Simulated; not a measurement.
# Dielectric response of CaO (110) films, part 7 of 7

Wanted: ε of rocksalt CaO (110) by finite fields on slabs, and the band edges against the vacuum where run.

Plane-wave DFT, PBEsol, built-in PAW.

So far, gap on the k-mesh (eV): step 2 (relaxation, 10 atoms, units 5) 2.15; step 36 (relaxation, 32 atoms, units 16) 2.43; step 38 (the relaxed film, single point, 32 atoms, units 16) 2.42; step 39 (single point, 32 atoms, units 16, field 0.05 V/Å) 2.06; step 40 (single point, 32 atoms, units 16, field -0.05 V/Å) 2.06.

## (44) Varying the input

This step: plane-wave DFT, PBEsol, built-in PAW.

System of this step: CaO (110), 5 units. The cell holds 10 atoms: 5 Ca and 5 O. Cell: a = 3.401 Å, b = 4.810 Å, c = 24.802 Å, α = 90.0°, β = 90.0°, γ = 90.0°. It derives from CaO (rocksalt CaO). Vacuum lies along c.

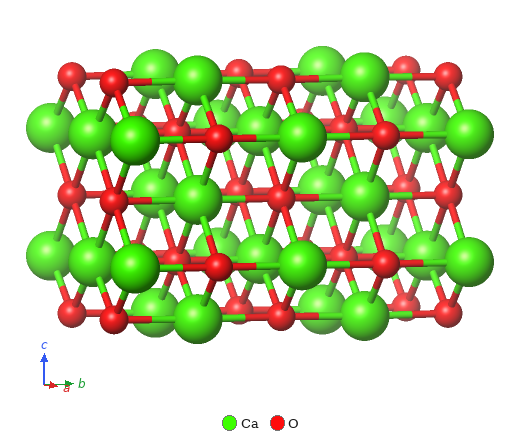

The cell of this step (calcium green, oxygen red). 2×2×1 cells are drawn. Some periodic images of atoms are drawn too.

A run with a changed input: it repeats the earlier run at 0.05 V/Å, 5 units with basis.ecutwfc to 350 eV.

input.yaml reads:

```yaml
crystal:
  lattice:
    - [3.40118362, 0.0, 0.0]
    - [0.0, 4.81, 0.0]
    - [0.0, 0.0, 24.802367235]
  atoms:
    - { symbol: Ca, position: [0.5, 0.5, 0.3692276862] }
    - { symbol: O, position: [0.5, 0.0, 0.370250431] }
    - { symbol: Ca, position: [0.0, 0.0, 0.4299743354] }
    - { symbol: O, position: [0.0, 0.5, 0.4296118352] }
    - { symbol: Ca, position: [0.5, 0.5, 0.4999999998] }
    - { symbol: O, position: [0.5, 0.0, 0.5000000004] }
    - { symbol: Ca, position: [0.0, 0.0, 0.5700256646] }
    - { symbol: O, position: [0.0, 0.5, 0.5703881649] }
    - { symbol: Ca, position: [0.5, 0.5, 0.6307723138] }
    - { symbol: O, position: [0.5, 0.0, 0.6297495687] }
kpoints:
  mp_grid: { grid: [8, 6, 1] }
hamiltonian:
  xc: pbesol
scf:
  occupations: { method: fixed }
  convergence: { dr2_threshold: 1.0e-10 }
efield:
  axis: 3
  dipole_correction: true
  ramp_position: 0.97
  ramp_width: 0.06
  amplitude: 0.05
output:
  write_potential: true
  write_density: true
  volumetric_format: npy
basis:
  ecutwfc: "350 eV"
```

Command:

```console
$ dft run input.yaml --threads 4 --pin off --max-ram 16384MiB --backend cpu --events-out ev --progress --plain --runs-dir out
```

Numbers of over 12 decimals in the logs are rounded to 6 here.

Log:

```text
Warning: basis.ecutwfc = 350 eV is below the records' recommended 420 eV, and the density's cutoff is lower with it unless basis.ecutrho_ratio is high enough to keep the records' density cutoff: compare with a run at a higher cutoff
[...]
Crystal: 10 atoms, lattice volume = 405.759 Å³
Basis set: ecut = 350 eV, 5983 PW (Γ)
Bands: 50, of which v1, the nominal top of the filled ones, is band 40 counted from 1 (39 counted from 0)
Symmetry: 4 space group operations
k-points: 20 of 48
[...]
SCF iter   1: F=—  HF=-11798.291418 eV  |F-HF|=—  |Δ(HF+E_count)|=         —  Δρ=8.17e-2  dr2=3.95e1  ethr=3.10e-3  p=0.044 e·Å  D=1.97e-2 V/Å  ΔV_dip=-0.49 eV  dr2_dipole=3.86e-4  V_vac-E_F(+/−)=13.39/12.74 eV  ⟨swp⟩=7.9  Hψ=4577  notcnv=0  defer=156
[...]
SCF iter  15: F=-11786.746647 eV  HF=-11786.746647 eV  |F-HF|=3.64e-11  |Δ(HF+E_count)|=  1.75e-10  Δρ=7.80e-8  dr2=1.69e-11  ethr=1.00e-12  p=0.033 e·Å  D=1.48e-2 V/Å  ΔV_dip=-0.37 eV  dr2_dipole=4.75e-14  V_vac-E_F(+/−)=3.94/3.18 eV  ⟨swp⟩=21.9  Hψ=5447  notcnv=0
SCF 1 converged in 15 iterations: F = -11786.746647 eV  dr2 = 1.69e-11
[...]
SCF converged after 15 iterations
[...]
Free energy (F): -11786.746647 eV
[...]
Internal energy: -11786.746647 eV  (E = F + TS)
E sigma→0 (E₀):  -11786.746647 eV
Fermi energy:    0.483857 eV
Dipole field:    D = 0.014833 V/Å  (p = 0.033261 e·Å, saw-weighted, corrected)
Work function:   not extracted (applied field tilts the vacuum); planar V_es + V_field profile in the machine report
[...]
--- Band table (eV; the first three rows and the last of 20) ---
  k-point 0: bands = [... 36 lower, -0.0465, 0.1252, 0.2276, 0.4839, 2.5876, 2.8508, 3.5260, 3.9438, ... 6 higher]
  k-point 1: bands = [... 36 lower, -0.3934, 0.1143, 0.1906, 0.4432, 2.7491, 2.9857, 3.6016, 4.1182, ... 6 higher]
  k-point 2: bands = [... 36 lower, -0.5287, 0.0732, 0.1242, 0.3685, 3.0965, 3.3016, 3.7704, 4.5965, ... 6 higher]
  k-point 19: bands = [... 36 lower, -0.6050, -0.4882, -0.1412, -0.0574, 4.3886, 4.5005, 5.6779, 5.8153, ... 6 higher]
```

Elapsed: 14 s, on 4 threads of Arm Neoverse V1, shared host; peak memory 0.78 GiB; 53 s of CPU time.

```
                     quantity  this run  earlier run  difference
dipole along the normal (e·Å)   0.03326      0.03325      1.2e-5
       gap on the k-mesh (eV)     2.104        2.111     -0.0071
```

Nothing in the table moves by 0.01 in its unit (for the dipole 0.5 % and 5e-5 e·Å).

The change did no harm here.

## (45) A changed input

An input spoilt on purpose, to show how the run answers: it repeats the earlier run at 0.05 V/Å, 5 units with efield.amplitude from 0.05 to 3.0, and scf.max_iter set to 50.

input.yaml, as its differences from that of step 44:

```diff
@@ -23,2 +23,3 @@
   convergence: { dr2_threshold: 1.0e-10 }
+  max_iter: 50
 efield:
@@ -28,3 +29,3 @@
   ramp_width: 0.06
-  amplitude: 0.05
+  amplitude: 3.0
 output:
@@ -33,3 +34 @@
   volumetric_format: npy
-basis:
-  ecutwfc: "350 eV"
```

Log:

```text
[...]
Crystal: 10 atoms, lattice volume = 405.759 Å³
Basis set: ecut = 420 eV, 7901 PW (Γ)
Bands: 50, of which v1, the nominal top of the filled ones, is band 40 counted from 1 (39 counted from 0)
Symmetry: 4 space group operations
k-points: 20 of 48
[...]
SCF iter   1: F=—  HF=-11804.778009 eV  |F-HF|=—  |Δ(HF+E_count)|=         —  Δρ=8.37e-2  dr2=4.50e1  ethr=3.10e-3  p=3.119 e·Å  D=1.39e0 V/Å  ΔV_dip=-34.50 eV  dr2_dipole=2.30e0  V_vac-E_F(+/−)=31.48/10.63 eV  ⟨swp⟩=12.4  Hψ=6830  notcnv=0  defer=159
[...]
SCF iter  35: F=-11790.958684 eV  HF=-11790.958684 eV  |F-HF|=1.89e-10  |Δ(HF+E_count)|=  7.28e-12  Δρ=1.08e-7  dr2=3.98e-11  ethr=1.00e-12  p=2.689 e·Å  D=1.20e0 V/Å  ΔV_dip=-29.74 eV  dr2_dipole=1.55e-12  V_vac-E_F(+/−)=24.75/-0.47 eV  ⟨swp⟩=28.5  Hψ=8396  notcnv=0
WARN: efield: at this solve's end the planar-averaged density reaches 4.54e-3 e/Å³ inside the ramp window [0.9297, 0.2099] (bound 1e-5 e/Å³); the window's nearer edge stands 3.95 Å from this solve's nearest atom along the axis. Its free energy, forces, stress, dipole, levels and responses can be off, and this figure does not tell by how much. The cell may have no vacuum along `efield.axis`. A short vacuum, a low `basis.ecutwfc` or `basis.ecutrho_ratio` and negative occupations (`scf.occupations.method`) can put density there. See the manual's quickstart, § The vacuum guard
SCF 1 converged in 35 iterations: F = -11790.958684 eV  dr2 = 3.98e-11
[...]
SCF converged after 35 iterations
[...]
Free energy (F): -11790.958684 eV
[...]
Internal energy: -11790.958684 eV  (E = F + TS)
E sigma→0 (E₀):  -11790.958684 eV
Fermi energy:    -1.296246 eV
Dipole field:    D = 1.199186 V/Å  (p = 2.689015 e·Å, saw-weighted, corrected)
Work function:   not extracted (applied field tilts the vacuum); planar V_es + V_field profile in the machine report
[...]
Vacuum region:   at the solve's end the planar-averaged density reaches 4.54e-3 e/Å³ inside the ramp window [0.9297, 0.2099] (bound 1e-5 e/Å³)
[...]
--- Band table (eV; the first three rows and the last of 20) ---
  k-point 0: bands = [... 36 lower, -2.0507, -1.7185, -1.6335, -1.4498, -1.3480, 1.0329, 1.6319, 2.8662, ... 6 higher]
  k-point 1: bands = [... 36 lower, -2.0863, -1.9440, -1.6378, -1.4039, -1.3818, 1.1477, 1.7017, 2.6386, ... 6 higher]
  k-point 2: bands = [... 36 lower, -2.4382, -2.1542, -1.6157, -1.4463, -1.0484, 0.9431, 1.7248, 2.0118, ... 6 higher]
  k-point 19: bands = [... 36 lower, -2.5678, -2.4890, -2.1353, -1.4899, 1.5926, 2.4187, 3.1978, 3.3885, ... 6 higher]
```

Run time: 34 s. Hardware: 4 threads; peak memory 0.94 GiB.

```
                     quantity  this run  earlier run  difference
dipole along the normal (e·Å)     2.689      0.03325         2.7
```

The applied field differs between the two, so the dipoles differ in any case.

In so strong a field the program warns of density in the ramp of the sawtooth; these numbers are not the system's.

## (46) Results

```json
{
  "electronic ε from the thickness series": "3.82",
  "static ε from the thickness series": "12.6",
  "local electronic ε, middle of 16 units": "3.83"
}
```

What this shows: The films give an electronic ε of 3.82 and a static ε of 12.6. The slope of the series and the field inside the thickest film give 3.82 and 3.83, in agreement. Ions raise ε from 3.82 to 12.6. The in-plane lattice constants are held at typed bulk values. Semilocal functionals tend to overestimate the electronic ε a little.

[Logs are printed without paths, hosts, clocks, repeated set-up lines and the standing remarks that a program may print on its own settings, such as how far it seeks lower states.]

[Hosts, paths, dates, database ids (printed as entryN), source tags and the programs' standing remarks are cut or masked in the printed files.]

[Maps of the electrostatic potential energy from the program leave out the sawtooth potential of an applied field or a dipole correction, so their vacuum need not be flat; planar profiles and work functions include it.]
